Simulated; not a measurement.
ZrNH₂F₃: molecular dynamics (part 1 of 2)

- system: ZrNH₂F₃
- method: RKS revPBE-D4/def2-SVP

It belongs to a series of runs on one base structure; here: dynamics from the last frame of an earlier run.

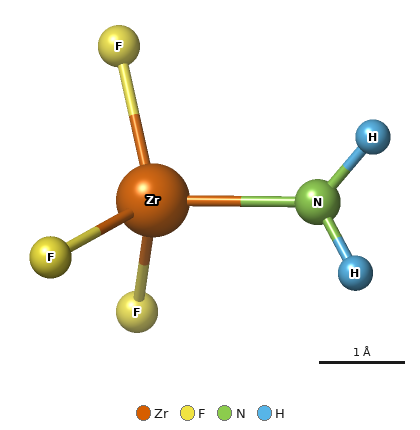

**Figure 1.** The structure as given in the input (ball-and-stick view, seen at a tilt). Sticks mark near contacts. Bond lengths as drawn: F–Zr 1.92 to 1.96 Å, H–N 1.04 to 1.05 Å and N–Zr 2.03 Å.

The input
```yaml
crystal:
  periodic: [false, false, false]
  atoms:
    - { symbol: Zr, position_ang: [-0.036915, -0.036752, 0.011183] }
    - { symbol: F, position_ang: [-0.073131, -0.1048, 1.965657] }
    - { symbol: F, position_ang: [1.755579, 0.008819, -0.756456] }
    - { symbol: F, position_ang: [-0.799191, 1.575101, -0.701932] }
    - { symbol: "N", position_ang: [-0.892578, -1.758542, -0.641964] }
    - { symbol: H, position_ang: [-1.523623, -2.447468, -0.164617] }
    - { symbol: H, position_ang: [-1.06741, -1.937193, -1.65176] }
basis:
  gaussian: { orbitals: def2-SVP }
hamiltonian:
  xc: revpbe
  dispersion: d4
md:
  timestep: 0.25
  n_steps: 166
  ensemble: nvt_langevin
  temperature: 700.0
  initial_velocities: maxwell_boltzmann
  seed: 898650
  friction: 0.001
```

Machine: 2 threads of Arm Neoverse V2, 24 GiB of memory available, shared host.

Launched with:
```bash
dft run input.yaml --threads 2 --pin off --max-ram 3072MiB --backend cpu --events-out ev --progress --plain --runs-dir out
```

The program's output
```
Engine: dft, aarch64-unknown-linux-gnu
Functional definition: revPBE
  parameter kappa = 1.245
  parameter beta = 0.06672455060314922
  exchange = pbe_x(kappa = kappa, mu = beta*pi^2/3)
  correlation = pbe_c(beta = beta)
1010 factors; their error is unknown
mean field evaluation 1: about -10938.6014 eV, gradient 8.6e1 eV
mean field evaluation 2: about -10814.7664 eV, gradient 2.5e2 eV
mean field evaluation 4: about -10951.2656 eV, gradient 2.0e1 eV
mean field evaluation 8: about -10952.0428 eV, gradient 2.7e-1 eV
mean field evaluation 16: about -10951.9992 eV, gradient 7.1e-5 eV
mean field -10951.99920208 eV, -402.4785471448 hartree, gradient 7.1e-5 eV, S^2 0.000000; 0 other end points of the search recorded, 0 dependent functions left out
the calculation of the forces begins
reference -10951.99929794 eV, -402.4785506677 hartree; 24, 24 occupied and 73, 73 virtual orbitals, 1010 factors
md step     0: t =     0.00 fs  T =   600.0 K  F+E_penalty+E_count = -10952.30607191 eV  E_kin = 0.542892 eV  (27 SCF iters)
these checks for a lower state are left out or cut short: starts, cluster_reference, orbital_swaps, neighbouring_geometries, increment
1010 factors; their error is unknown
mean field -10951.99534897 eV, -402.4784055454 hartree, gradient 2.6e-5 eV, S^2 0.000000; 0 other end points of the search recorded, 0 dependent functions left out
the calculation of the forces begins
reference -10951.99544483 eV, -402.4784090683 hartree; 24, 24 occupied and 73, 73 virtual orbitals, 1010 factors
md step     1: t =     0.25 fs  T =   605.3 K  F+E_penalty+E_count = -10952.30227493 eV  E_kin = 0.547656 eV  (30 SCF iters, 3 dispersion substeps)
[... from here on the SCF iterations and repeated set-up lines of each step are left out, up to the last step ...]
md step     2: t =     0.50 fs  T =   599.4 K  F+E_penalty+E_count = -10952.29778850 eV  E_kin = 0.542325 eV  (30 SCF iters, 3 dispersion substeps)
md step     3: t =     0.75 fs  T =   589.4 K  F+E_penalty+E_count = -10952.29311620 eV  E_kin = 0.533265 eV  (30 SCF iters, 3 dispersion substeps)
md step     4: t =     1.00 fs  T =   572.0 K  F+E_penalty+E_count = -10952.28899638 eV  E_kin = 0.517515 eV  (30 SCF iters, 3 dispersion substeps)
md step     5: t =     1.25 fs  T =   573.6 K  F+E_penalty+E_count = -10952.28573989 eV  E_kin = 0.519049 eV  (30 SCF iters, 3 dispersion substeps)
md step     6: t =     1.50 fs  T =   571.4 K  F+E_penalty+E_count = -10952.28339192 eV  E_kin = 0.517053 eV  (30 SCF iters, 3 dispersion substeps)
md step     7: t =     1.75 fs  T =   578.3 K  F+E_penalty+E_count = -10952.28219971 eV  E_kin = 0.523256 eV  (30 SCF iters, 3 dispersion substeps)
md step     8: t =     2.00 fs  T =   566.0 K  F+E_penalty+E_count = -10952.28237922 eV  E_kin = 0.512125 eV  (30 SCF iters, 3 dispersion substeps)
md step     9: t =     2.25 fs  T =   566.1 K  F+E_penalty+E_count = -10952.28388784 eV  E_kin = 0.512254 eV  (30 SCF iters, 3 dispersion substeps)
md step    10: t =     2.50 fs  T =   560.4 K  F+E_penalty+E_count = -10952.28664629 eV  E_kin = 0.507042 eV  (30 SCF iters, 3 dispersion substeps)
md step    11: t =     2.75 fs  T =   573.5 K  F+E_penalty+E_count = -10952.29014665 eV  E_kin = 0.518918 eV  (30 SCF iters, 3 dispersion substeps)
md step    12: t =     3.00 fs  T =   574.4 K  F+E_penalty+E_count = -10952.29404265 eV  E_kin = 0.519696 eV  (30 SCF iters, 3 dispersion substeps)
md step    13: t =     3.25 fs  T =   578.5 K  F+E_penalty+E_count = -10952.29833622 eV  E_kin = 0.523450 eV  (30 SCF iters, 3 dispersion substeps)
md step    14: t =     3.50 fs  T =   573.2 K  F+E_penalty+E_count = -10952.30269390 eV  E_kin = 0.518644 eV  (30 SCF iters, 3 dispersion substeps)
md step    15: t =     3.75 fs  T =   574.3 K  F+E_penalty+E_count = -10952.30674204 eV  E_kin = 0.519653 eV  (30 SCF iters, 3 dispersion substeps)
md step    16: t =     4.00 fs  T =   585.8 K  F+E_penalty+E_count = -10952.31014249 eV  E_kin = 0.530028 eV  (30 SCF iters, 3 dispersion substeps)
md step    17: t =     4.25 fs  T =   591.7 K  F+E_penalty+E_count = -10952.31267468 eV  E_kin = 0.535403 eV  (30 SCF iters, 3 dispersion substeps)
md step    18: t =     4.50 fs  T =   584.9 K  F+E_penalty+E_count = -10952.31424432 eV  E_kin = 0.529196 eV  (28 SCF iters, 3 dispersion substeps)
md step    19: t =     4.75 fs  T =   579.9 K  F+E_penalty+E_count = -10952.31495374 eV  E_kin = 0.524680 eV  (30 SCF iters, 3 dispersion substeps)
md step    20: t =     5.00 fs  T =   575.8 K  F+E_penalty+E_count = -10952.31504278 eV  E_kin = 0.520982 eV  (30 SCF iters, 3 dispersion substeps)
md step    21: t =     5.25 fs  T =   565.8 K  F+E_penalty+E_count = -10952.31455193 eV  E_kin = 0.511939 eV  (30 SCF iters, 3 dispersion substeps)
md step    22: t =     5.50 fs  T =   561.9 K  F+E_penalty+E_count = -10952.31361742 eV  E_kin = 0.508432 eV  (30 SCF iters, 3 dispersion substeps)
md step    23: t =     5.75 fs  T =   565.8 K  F+E_penalty+E_count = -10952.31268140 eV  E_kin = 0.511987 eV  (30 SCF iters, 3 dispersion substeps)
md step    24: t =     6.00 fs  T =   562.2 K  F+E_penalty+E_count = -10952.31234175 eV  E_kin = 0.508653 eV  (30 SCF iters, 3 dispersion substeps)
md step    25: t =     6.25 fs  T =   564.8 K  F+E_penalty+E_count = -10952.31298193 eV  E_kin = 0.511027 eV  (30 SCF iters, 3 dispersion substeps)
md step    26: t =     6.50 fs  T =   562.0 K  F+E_penalty+E_count = -10952.31470992 eV  E_kin = 0.508494 eV  (30 SCF iters, 3 dispersion substeps)
md step    27: t =     6.75 fs  T =   554.3 K  F+E_penalty+E_count = -10952.31759845 eV  E_kin = 0.501578 eV  (30 SCF iters, 3 dispersion substeps)
md step    28: t =     7.00 fs  T =   567.8 K  F+E_penalty+E_count = -10952.32159800 eV  E_kin = 0.513743 eV  (30 SCF iters, 3 dispersion substeps)
md step    29: t =     7.25 fs  T =   576.1 K  F+E_penalty+E_count = -10952.32626677 eV  E_kin = 0.521264 eV  (30 SCF iters, 3 dispersion substeps)
md step    30: t =     7.50 fs  T =   568.9 K  F+E_penalty+E_count = -10952.33126934 eV  E_kin = 0.514754 eV  (30 SCF iters, 3 dispersion substeps)
md step    31: t =     7.75 fs  T =   571.2 K  F+E_penalty+E_count = -10952.33623712 eV  E_kin = 0.516810 eV  (30 SCF iters, 3 dispersion substeps)
md step    32: t =     8.00 fs  T =   577.4 K  F+E_penalty+E_count = -10952.34057086 eV  E_kin = 0.522450 eV  (31 SCF iters, 3 dispersion substeps)
md step    33: t =     8.25 fs  T =   576.1 K  F+E_penalty+E_count = -10952.34390445 eV  E_kin = 0.521308 eV  (31 SCF iters, 3 dispersion substeps)
md step    34: t =     8.50 fs  T =   572.2 K  F+E_penalty+E_count = -10952.34590700 eV  E_kin = 0.517720 eV  (31 SCF iters, 3 dispersion substeps)
md step    35: t =     8.75 fs  T =   563.4 K  F+E_penalty+E_count = -10952.34640084 eV  E_kin = 0.509779 eV  (31 SCF iters, 3 dispersion substeps)
md step    36: t =     9.00 fs  T =   564.8 K  F+E_penalty+E_count = -10952.34536724 eV  E_kin = 0.511045 eV  (31 SCF iters, 3 dispersion substeps)
md step    37: t =     9.25 fs  T =   558.9 K  F+E_penalty+E_count = -10952.34279782 eV  E_kin = 0.505746 eV  (29 SCF iters, 3 dispersion substeps)
md step    38: t =     9.50 fs  T =   542.8 K  F+E_penalty+E_count = -10952.33894685 eV  E_kin = 0.491093 eV  (31 SCF iters, 3 dispersion substeps)
md step    39: t =     9.75 fs  T =   536.9 K  F+E_penalty+E_count = -10952.33417473 eV  E_kin = 0.485792 eV  (31 SCF iters, 3 dispersion substeps)
md step    40: t =    10.00 fs  T =   536.7 K  F+E_penalty+E_count = -10952.32875138 eV  E_kin = 0.485627 eV  (31 SCF iters, 3 dispersion substeps)
md step    41: t =    10.25 fs  T =   545.5 K  F+E_penalty+E_count = -10952.32314732 eV  E_kin = 0.493586 eV  (31 SCF iters, 3 dispersion substeps)
md step    42: t =    10.50 fs  T =   536.4 K  F+E_penalty+E_count = -10952.31762198 eV  E_kin = 0.485370 eV  (31 SCF iters, 3 dispersion substeps)
md step    43: t =    10.75 fs  T =   525.1 K  F+E_penalty+E_count = -10952.31248851 eV  E_kin = 0.475134 eV  (31 SCF iters, 3 dispersion substeps)
md step    44: t =    11.00 fs  T =   521.5 K  F+E_penalty+E_count = -10952.30801778 eV  E_kin = 0.471890 eV  (31 SCF iters, 3 dispersion substeps)
md step    45: t =    11.25 fs  T =   519.5 K  F+E_penalty+E_count = -10952.30423623 eV  E_kin = 0.470071 eV  (31 SCF iters, 3 dispersion substeps)
md step    46: t =    11.50 fs  T =   507.0 K  F+E_penalty+E_count = -10952.30119671 eV  E_kin = 0.458751 eV  (31 SCF iters, 3 dispersion substeps)
md step    47: t =    11.75 fs  T =   502.8 K  F+E_penalty+E_count = -10952.29897233 eV  E_kin = 0.454934 eV  (31 SCF iters, 3 dispersion substeps)
md step    48: t =    12.00 fs  T =   510.6 K  F+E_penalty+E_count = -10952.29771068 eV  E_kin = 0.462037 eV  (31 SCF iters, 3 dispersion substeps)
md step    49: t =    12.25 fs  T =   514.2 K  F+E_penalty+E_count = -10952.29731872 eV  E_kin = 0.465283 eV  (31 SCF iters, 3 dispersion substeps)
md step    50: t =    12.50 fs  T =   519.2 K  F+E_penalty+E_count = -10952.29740384 eV  E_kin = 0.469762 eV  (31 SCF iters, 3 dispersion substeps)
md step    51: t =    12.75 fs  T =   518.7 K  F+E_penalty+E_count = -10952.29744314 eV  E_kin = 0.469287 eV  (31 SCF iters, 3 dispersion substeps)
md step    52: t =    13.00 fs  T =   532.7 K  F+E_penalty+E_count = -10952.29723789 eV  E_kin = 0.482013 eV  (31 SCF iters, 3 dispersion substeps)
md step    53: t =    13.25 fs  T =   532.3 K  F+E_penalty+E_count = -10952.29655261 eV  E_kin = 0.481616 eV  (30 SCF iters, 3 dispersion substeps)
md step    54: t =    13.50 fs  T =   532.6 K  F+E_penalty+E_count = -10952.29499594 eV  E_kin = 0.481886 eV  (30 SCF iters, 3 dispersion substeps)
md step    55: t =    13.75 fs  T =   528.4 K  F+E_penalty+E_count = -10952.29233609 eV  E_kin = 0.478142 eV  (30 SCF iters, 3 dispersion substeps)
md step    56: t =    14.00 fs  T =   512.9 K  F+E_penalty+E_count = -10952.28848556 eV  E_kin = 0.464108 eV  (28 SCF iters, 3 dispersion substeps)
md step    57: t =    14.25 fs  T =   509.3 K  F+E_penalty+E_count = -10952.28334013 eV  E_kin = 0.460780 eV  (30 SCF iters, 3 dispersion substeps)
md step    58: t =    14.50 fs  T =   496.0 K  F+E_penalty+E_count = -10952.27694300 eV  E_kin = 0.448813 eV  (30 SCF iters, 3 dispersion substeps)
md step    59: t =    14.75 fs  T =   489.7 K  F+E_penalty+E_count = -10952.26956654 eV  E_kin = 0.443056 eV  (30 SCF iters, 3 dispersion substeps)
md step    60: t =    15.00 fs  T =   481.4 K  F+E_penalty+E_count = -10952.26173264 eV  E_kin = 0.435541 eV  (29 SCF iters, 3 dispersion substeps)
md step    61: t =    15.25 fs  T =   464.0 K  F+E_penalty+E_count = -10952.25384083 eV  E_kin = 0.419812 eV  (30 SCF iters, 3 dispersion substeps)
md step    62: t =    15.50 fs  T =   462.8 K  F+E_penalty+E_count = -10952.24630929 eV  E_kin = 0.418712 eV  (30 SCF iters, 3 dispersion substeps)
md step    63: t =    15.75 fs  T =   451.9 K  F+E_penalty+E_count = -10952.23983136 eV  E_kin = 0.408895 eV  (30 SCF iters, 3 dispersion substeps)
md step    64: t =    16.00 fs  T =   441.6 K  F+E_penalty+E_count = -10952.23476291 eV  E_kin = 0.399579 eV  (30 SCF iters, 3 dispersion substeps)
md step    65: t =    16.25 fs  T =   438.0 K  F+E_penalty+E_count = -10952.23104433 eV  E_kin = 0.396334 eV  (30 SCF iters, 3 dispersion substeps)
md step    66: t =    16.50 fs  T =   434.6 K  F+E_penalty+E_count = -10952.22891037 eV  E_kin = 0.393212 eV  (30 SCF iters, 3 dispersion substeps)
md step    67: t =    16.75 fs  T =   429.0 K  F+E_penalty+E_count = -10952.22853846 eV  E_kin = 0.388202 eV  (30 SCF iters, 3 dispersion substeps)
md step    68: t =    17.00 fs  T =   436.6 K  F+E_penalty+E_count = -10952.22938128 eV  E_kin = 0.395014 eV  (30 SCF iters, 3 dispersion substeps)
md step    69: t =    17.25 fs  T =   442.9 K  F+E_penalty+E_count = -10952.23104997 eV  E_kin = 0.400722 eV  (30 SCF iters, 3 dispersion substeps)
md step    70: t =    17.50 fs  T =   444.8 K  F+E_penalty+E_count = -10952.23305573 eV  E_kin = 0.402459 eV  (30 SCF iters, 3 dispersion substeps)
md step    71: t =    17.75 fs  T =   447.4 K  F+E_penalty+E_count = -10952.23478181 eV  E_kin = 0.404786 eV  (30 SCF iters, 3 dispersion substeps)
md step    72: t =    18.00 fs  T =   453.6 K  F+E_penalty+E_count = -10952.23601296 eV  E_kin = 0.410457 eV  (30 SCF iters, 3 dispersion substeps)
md step    73: t =    18.25 fs  T =   444.7 K  F+E_penalty+E_count = -10952.23635554 eV  E_kin = 0.402394 eV  (30 SCF iters, 3 dispersion substeps)
md step    74: t =    18.50 fs  T =   433.6 K  F+E_penalty+E_count = -10952.23567551 eV  E_kin = 0.392323 eV  (30 SCF iters, 3 dispersion substeps)
md step    75: t =    18.75 fs  T =   434.3 K  F+E_penalty+E_count = -10952.23398799 eV  E_kin = 0.392975 eV  (28 SCF iters, 3 dispersion substeps)
md step    76: t =    19.00 fs  T =   429.7 K  F+E_penalty+E_count = -10952.23116058 eV  E_kin = 0.388820 eV  (30 SCF iters, 3 dispersion substeps)
md step    77: t =    19.25 fs  T =   425.7 K  F+E_penalty+E_count = -10952.22730377 eV  E_kin = 0.385216 eV  (31 SCF iters, 3 dispersion substeps)
md step    78: t =    19.50 fs  T =   426.9 K  F+E_penalty+E_count = -10952.22260889 eV  E_kin = 0.386299 eV  (31 SCF iters, 3 dispersion substeps)
md step    79: t =    19.75 fs  T =   415.7 K  F+E_penalty+E_count = -10952.21737314 eV  E_kin = 0.376146 eV  (31 SCF iters, 3 dispersion substeps)
md step    80: t =    20.00 fs  T =   420.0 K  F+E_penalty+E_count = -10952.21184750 eV  E_kin = 0.380048 eV  (31 SCF iters, 3 dispersion substeps)
md step    81: t =    20.25 fs  T =   417.4 K  F+E_penalty+E_count = -10952.20622044 eV  E_kin = 0.377671 eV  (31 SCF iters, 3 dispersion substeps)
md step    82: t =    20.50 fs  T =   409.9 K  F+E_penalty+E_count = -10952.20079678 eV  E_kin = 0.370845 eV  (31 SCF iters, 3 dispersion substeps)
md step    83: t =    20.75 fs  T =   411.8 K  F+E_penalty+E_count = -10952.19576925 eV  E_kin = 0.372625 eV  (31 SCF iters, 3 dispersion substeps)
md step    84: t =    21.00 fs  T =   406.7 K  F+E_penalty+E_count = -10952.19155133 eV  E_kin = 0.368022 eV  (31 SCF iters, 3 dispersion substeps)
md step    85: t =    21.25 fs  T =   410.8 K  F+E_penalty+E_count = -10952.18836930 eV  E_kin = 0.371690 eV  (31 SCF iters, 3 dispersion substeps)
md step    86: t =    21.50 fs  T =   407.6 K  F+E_penalty+E_count = -10952.18616129 eV  E_kin = 0.368786 eV  (31 SCF iters, 3 dispersion substeps)
md step    87: t =    21.75 fs  T =   400.4 K  F+E_penalty+E_count = -10952.18489000 eV  E_kin = 0.362251 eV  (31 SCF iters, 3 dispersion substeps)
md step    88: t =    22.00 fs  T =   393.4 K  F+E_penalty+E_count = -10952.18430788 eV  E_kin = 0.355989 eV  (31 SCF iters, 3 dispersion substeps)
md step    89: t =    22.25 fs  T =   389.7 K  F+E_penalty+E_count = -10952.18427853 eV  E_kin = 0.352590 eV  (31 SCF iters, 3 dispersion substeps)
md step    90: t =    22.50 fs  T =   394.2 K  F+E_penalty+E_count = -10952.18481203 eV  E_kin = 0.356673 eV  (31 SCF iters, 3 dispersion substeps)
md step    91: t =    22.75 fs  T =   398.2 K  F+E_penalty+E_count = -10952.18572944 eV  E_kin = 0.360328 eV  (31 SCF iters, 3 dispersion substeps)
md step    92: t =    23.00 fs  T =   402.8 K  F+E_penalty+E_count = -10952.18665636 eV  E_kin = 0.364450 eV  (31 SCF iters, 3 dispersion substeps)
md step    93: t =    23.25 fs  T =   406.2 K  F+E_penalty+E_count = -10952.18732234 eV  E_kin = 0.367571 eV  (31 SCF iters, 3 dispersion substeps)
md step    94: t =    23.50 fs  T =   404.7 K  F+E_penalty+E_count = -10952.18744801 eV  E_kin = 0.366160 eV  (28 SCF iters, 3 dispersion substeps)
md step    95: t =    23.75 fs  T =   400.3 K  F+E_penalty+E_count = -10952.18685587 eV  E_kin = 0.362223 eV  (31 SCF iters, 3 dispersion substeps)
md step    96: t =    24.00 fs  T =   406.7 K  F+E_penalty+E_count = -10952.18528668 eV  E_kin = 0.368031 eV  (31 SCF iters, 3 dispersion substeps)
md step    97: t =    24.25 fs  T =   406.2 K  F+E_penalty+E_count = -10952.18252380 eV  E_kin = 0.367507 eV  (31 SCF iters, 3 dispersion substeps)
md step    98: t =    24.50 fs  T =   399.9 K  F+E_penalty+E_count = -10952.17871754 eV  E_kin = 0.361834 eV  (31 SCF iters, 3 dispersion substeps)
md step    99: t =    24.75 fs  T =   406.0 K  F+E_penalty+E_count = -10952.17404739 eV  E_kin = 0.367334 eV  (31 SCF iters, 3 dispersion substeps)
md step   100: t =    25.00 fs  T =   402.2 K  F+E_penalty+E_count = -10952.16872057 eV  E_kin = 0.363879 eV  (31 SCF iters, 3 dispersion substeps)
md step   101: t =    25.25 fs  T =   394.4 K  F+E_penalty+E_count = -10952.16295911 eV  E_kin = 0.356859 eV  (31 SCF iters, 3 dispersion substeps)
md step   102: t =    25.50 fs  T =   389.5 K  F+E_penalty+E_count = -10952.15701905 eV  E_kin = 0.352425 eV  (31 SCF iters, 3 dispersion substeps)
md step   103: t =    25.75 fs  T =   383.8 K  F+E_penalty+E_count = -10952.15156900 eV  E_kin = 0.347229 eV  (31 SCF iters, 3 dispersion substeps)
md step   104: t =    26.00 fs  T =   380.7 K  F+E_penalty+E_count = -10952.14712269 eV  E_kin = 0.344441 eV  (31 SCF iters, 3 dispersion substeps)
md step   105: t =    26.25 fs  T =   369.7 K  F+E_penalty+E_count = -10952.14379399 eV  E_kin = 0.334547 eV  (31 SCF iters, 3 dispersion substeps)
md step   106: t =    26.50 fs  T =   373.1 K  F+E_penalty+E_count = -10952.14166778 eV  E_kin = 0.337571 eV  (31 SCF iters, 3 dispersion substeps)
md step   107: t =    26.75 fs  T =   373.7 K  F+E_penalty+E_count = -10952.14087202 eV  E_kin = 0.338125 eV  (31 SCF iters, 3 dispersion substeps)
md step   108: t =    27.00 fs  T =   368.4 K  F+E_penalty+E_count = -10952.14160656 eV  E_kin = 0.333357 eV  (31 SCF iters, 3 dispersion substeps)
md step   109: t =    27.25 fs  T =   362.4 K  F+E_penalty+E_count = -10952.14348882 eV  E_kin = 0.327928 eV  (31 SCF iters, 3 dispersion substeps)
md step   110: t =    27.50 fs  T =   362.7 K  F+E_penalty+E_count = -10952.14602925 eV  E_kin = 0.328219 eV  (31 SCF iters, 3 dispersion substeps)
md step   111: t =    27.75 fs  T =   356.1 K  F+E_penalty+E_count = -10952.14906278 eV  E_kin = 0.322246 eV  (31 SCF iters, 3 dispersion substeps)
md step   112: t =    28.00 fs  T =   359.8 K  F+E_penalty+E_count = -10952.15241485 eV  E_kin = 0.325562 eV  (31 SCF iters, 3 dispersion substeps)
md step   113: t =    28.25 fs  T =   364.1 K  F+E_penalty+E_count = -10952.15547385 eV  E_kin = 0.329478 eV  (29 SCF iters, 3 dispersion substeps)
md step   114: t =    28.50 fs  T =   372.1 K  F+E_penalty+E_count = -10952.15770826 eV  E_kin = 0.336680 eV  (31 SCF iters, 3 dispersion substeps)
md step   115: t =    28.75 fs  T =   382.6 K  F+E_penalty+E_count = -10952.15903028 eV  E_kin = 0.346164 eV  (31 SCF iters, 3 dispersion substeps)
md step   116: t =    29.00 fs  T =   380.4 K  F+E_penalty+E_count = -10952.15946828 eV  E_kin = 0.344213 eV  (31 SCF iters, 3 dispersion substeps)
md step   117: t =    29.25 fs  T =   379.5 K  F+E_penalty+E_count = -10952.15912733 eV  E_kin = 0.343424 eV  (31 SCF iters, 3 dispersion substeps)
md step   118: t =    29.50 fs  T =   385.2 K  F+E_penalty+E_count = -10952.15812548 eV  E_kin = 0.348516 eV  (31 SCF iters, 3 dispersion substeps)
md step   119: t =    29.75 fs  T =   373.0 K  F+E_penalty+E_count = -10952.15661875 eV  E_kin = 0.337477 eV  (31 SCF iters, 3 dispersion substeps)
md step   120: t =    30.00 fs  T =   366.8 K  F+E_penalty+E_count = -10952.15488873 eV  E_kin = 0.331867 eV  (31 SCF iters, 3 dispersion substeps)
md step   121: t =    30.25 fs  T =   353.1 K  F+E_penalty+E_count = -10952.15320194 eV  E_kin = 0.319469 eV  (31 SCF iters, 3 dispersion substeps)
md step   122: t =    30.50 fs  T =   349.3 K  F+E_penalty+E_count = -10952.15176044 eV  E_kin = 0.316033 eV  (31 SCF iters, 3 dispersion substeps)
md step   123: t =    30.75 fs  T =   340.9 K  F+E_penalty+E_count = -10952.15097145 eV  E_kin = 0.308475 eV  (31 SCF iters, 3 dispersion substeps)
md step   124: t =    31.00 fs  T =   337.6 K  F+E_penalty+E_count = -10952.15108394 eV  E_kin = 0.305457 eV  (31 SCF iters, 3 dispersion substeps)
md step   125: t =    31.25 fs  T =   331.7 K  F+E_penalty+E_count = -10952.15202706 eV  E_kin = 0.300134 eV  (31 SCF iters, 3 dispersion substeps)
```

Cost: the revPBE-D4/def2-SVP dynamics run behind this (7 atoms in its input) took 5.1 min of wall time on 2 threads of Arm Neoverse V2. The machine was shared, and the program was a development build.
